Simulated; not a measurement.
# CH4Cl2Si: the cost of one run

Program: an electronic-structure code. Level of theory: RKS PBE-D4/def2-SVP. These are calculated values, not measurements.

## Step 1: The system as given

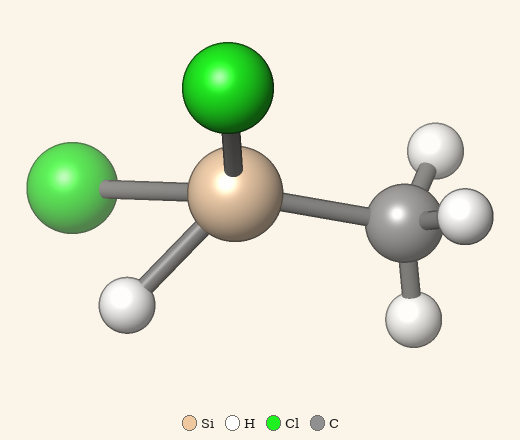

Start, viewed from a free direction; silicon light orange, hydrogen white, chlorine green, carbon grey.

Structure file:

```xyz
8

Si    0.0000    0.0000    0.0000
H     0.6625    0.0000    1.5220
Cl    2.2646    0.0000    0.5484
C    -0.8808    1.5259   -0.6227
H    -1.9334    1.2723   -0.8671
H    -0.8624    2.3106    0.1622
H    -0.3704    1.9025   -1.5336
Cl   -1.0032   -1.7381   -0.7093
```

## Step 2: Pulling towards end A

Springs on the bonds that form and break draw the guess towards this end; the thresholds are loose.

Contents of input.yaml:

```yaml
crystal:
  periodic: [false, false, false]
  atoms:
    - { symbol: Si, position_ang: [0.0, 0.0, 0.0] }
    - { symbol: H, position_ang: [0.6625, 0.0, 1.522] }
    - { symbol: Cl, position_ang: [2.2646, 0.0, 0.5484] }
    - { symbol: C, position_ang: [-0.8808, 1.5259, -0.6227] }
    - { symbol: H, position_ang: [-1.9334, 1.2723, -0.8671] }
    - { symbol: H, position_ang: [-0.8624, 2.3106, 0.1622] }
    - { symbol: H, position_ang: [-0.3704, 1.9025, -1.5336] }
    - { symbol: Cl, position_ang: [-1.0032, -1.7381, -0.7093] }
basis:
  gaussian: { orbitals: def2-SVP }
hamiltonian:
  xc: pbe
  dispersion: d4
relax:
  f_tol: 0.15
  max_steps: 25
  restrain:
    - { distance: [1, 2], at: 2.57, k: 30.0 }
    - { distance: [0, 1], at: 1.46, k: 30.0 }
    - { distance: [0, 2], at: 2.13, k: 30.0 }
```

On the command line:

```console
$ dft run input.yaml --threads 2 --pin off --max-ram 3072MiB --backend cpu --events-out ev --progress --plain --runs-dir out
```

**Question.** How long does this run take on 2 threads of Arm Neoverse V2, shared host, and how much memory does it need?

About 14 s, with a peak of 0.13 GiB.
